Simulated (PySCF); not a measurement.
# Property calculation, with input and output: CH₂AlN

CH₂AlN, computed with CCSD/6-31G**, RHF (PySCF 2.14.0).

The geometry comes from this level: PBE0-D4/def2-TZVP.

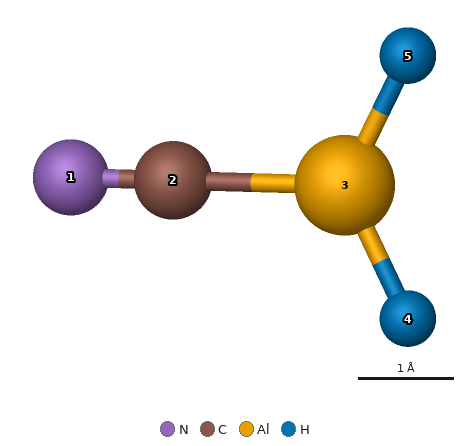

The structure (ball-and-stick view, seen at a tilt; atoms are numbered from 1 in the order of the input). Sticks mark near contacts. Bond lengths as drawn: Al–C 1.94 Å, Al–H 1.57 Å and C–N 1.15 Å.

**The input (input.py)**
```python
import numpy
from pyscf import gto, scf, cc, lo

molecule = gto.M(
    atom='''
N      2.612168    -2.543571     2.634656
C      1.349642    -1.319029     1.345107
Al    -0.769496     0.736993    -0.821275
H     -3.079687    -0.610193    -2.116871
H     -0.018330     3.596527    -1.119852
''',
    verbose=3,
    max_memory=1860,
    spin=0,
    basis='6-31g**',
    unit='bohr',
)

calc0 = scf.RHF(molecule)
calc0.conv_tol = 1e-10
calc0.kernel()
if not calc0.converged:
    calc0 = calc0.newton().run(calc0.mo_coeff, calc0.mo_occ)

mycc = cc.CCSD(calc0)
mycc.kernel()
e_final = mycc.e_tot
print('Final energy', e_final)
calc0.analyze()
quad = calc0.quad_moment()
occ = calc0.mo_coeff[:, calc0.mo_occ > 0]
iaos = lo.vec_lowdin(lo.iao.iao(molecule, occ), calc0.get_ovlp())
c = iaos.T @ calc0.get_ovlp() @ occ
pop_iao, q_iao = scf.hf.mulliken_pop(lo.iao.reference_mol(molecule), (c * calc0.mo_occ[calc0.mo_occ > 0]) @ c.T, numpy.eye(c.shape[0]), verbose=0)
print('IAO charges', numpy.round(q_iao, 4))
dm_corr = mycc.make_rdm1(ao_repr=True)
dip_corr = calc0.dip_moment(molecule, dm_corr)
```

Launched with:
```bash
OMP_NUM_THREADS=1 python input.py
```

**Log**
```
converged SCF energy = -335.380184224742
E(CCSD) = -335.7443156572907  E_corr = -0.3641314325482489
Final energy -335.74431565729066
**** MO energy ****
MO #1   energy= -58.509405821604   occ= 2
MO #2   energy= -15.585860919943   occ= 2
MO #3   energy= -11.2438410962894  occ= 2
MO #4   energy= -4.93512539350501  occ= 2
MO #5   energy= -3.25042559312807  occ= 2
MO #6   energy= -3.24751752613253  occ= 2
MO #7   energy= -3.24645844603843  occ= 2
MO #8   energy= -1.21071688867562  occ= 2
MO #9   energy= -0.694195032979715 occ= 2
MO #10  energy= -0.567815712945857 occ= 2
MO #11  energy= -0.508676466915273 occ= 2
MO #12  energy= -0.484058939795075 occ= 2
MO #13  energy= -0.469799251037366 occ= 2
MO #14  energy= -0.450580776999267 occ= 2
MO #15  energy= 0.0109608557766756 occ= 0
MO #16  energy= 0.123984205372614  occ= 0
MO #17  energy= 0.136593992176759  occ= 0
MO #18  energy= 0.140686013399301  occ= 0
MO #19  energy= 0.204028218071996  occ= 0
MO #20  energy= 0.215464602945391  occ= 0
MO #21  energy= 0.220079494597632  occ= 0
MO #22  energy= 0.315602105753095  occ= 0
MO #23  energy= 0.359553911288751  occ= 0
MO #24  energy= 0.421378435448119  occ= 0
MO #25  energy= 0.604003149901589  occ= 0
MO #26  energy= 0.657866107891657  occ= 0
MO #27  energy= 0.675075698202744  occ= 0
MO #28  energy= 0.725557436347688  occ= 0
MO #29  energy= 0.7481351330071    occ= 0
MO #30  energy= 0.845453879894785  occ= 0
MO #31  energy= 0.850241603956607  occ= 0
MO #32  energy= 0.859602450076214  occ= 0
MO #33  energy= 0.915057398619274  occ= 0
MO #34  energy= 1.07939730156446   occ= 0
MO #35  energy= 1.09421248410796   occ= 0
MO #36  energy= 1.09741945282878   occ= 0
MO #37  energy= 1.25272194359648   occ= 0
MO #38  energy= 1.33988841647267   occ= 0
MO #39  energy= 1.44972789744998   occ= 0
MO #40  energy= 1.80087305671923   occ= 0
MO #41  energy= 1.80212189235599   occ= 0
MO #42  energy= 1.84721076646122   occ= 0
MO #43  energy= 1.90038246397552   occ= 0
MO #44  energy= 1.90659886450755   occ= 0
MO #45  energy= 2.28461783591335   occ= 0
MO #46  energy= 2.28632802591598   occ= 0
MO #47  energy= 2.37864182048604   occ= 0
MO #48  energy= 2.40315962144911   occ= 0
MO #49  energy= 2.43622520330144   occ= 0
MO #50  energy= 2.47189016710436   occ= 0
MO #51  energy= 2.84274582110621   occ= 0
MO #52  energy= 2.8903726019408    occ= 0
MO #53  energy= 2.9436526656282    occ= 0
MO #54  energy= 2.99133176639324   occ= 0
MO #55  energy= 3.02445718724223   occ= 0
MO #56  energy= 3.38751296697856   occ= 0
 ** Mulliken atomic charges  **
charge of    0N =     -0.16753
charge of    1C =     -0.20629
charge of    2Al =      0.67734
charge of    3H =     -0.15177
charge of    4H =     -0.15176
Dipole moment(X, Y, Z, Debye): -2.06784,  2.00627, -2.11273
Traceless quadrupole moment (Debye*A):

IAO charges [-0.1982 -0.2422  0.8952 -0.2274 -0.2274]
Dipole moment(X, Y, Z, Debye): -1.90615,  1.84940, -1.94755
```

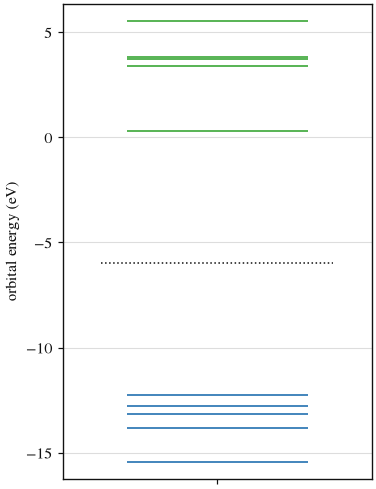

Orbital energies near the frontier (SCF reference); the dotted line parts filled from empty levels, and levels within 0.02 eV of each other stand side by side. Highest filled −12.26 eV, lowest empty 0.30 eV, 12.56 eV apart.

**Key numbers**

- outcome: converged
- total energy: −335.744316 hartree
- SCF energy: −335.380184 hartree
- correlation energy: −0.364131 hartree
- basis functions: 56
- T1 diagnostic: 0.009
- HOMO of the SCF reference: −12.26 eV
- LUMO of the SCF reference: 0.30 eV
- hardware: 1 thread of Arm Neoverse V2, 24 GiB of memory available, shared host
- wall time: 9.3 s
- peak memory: 0.21 GiB
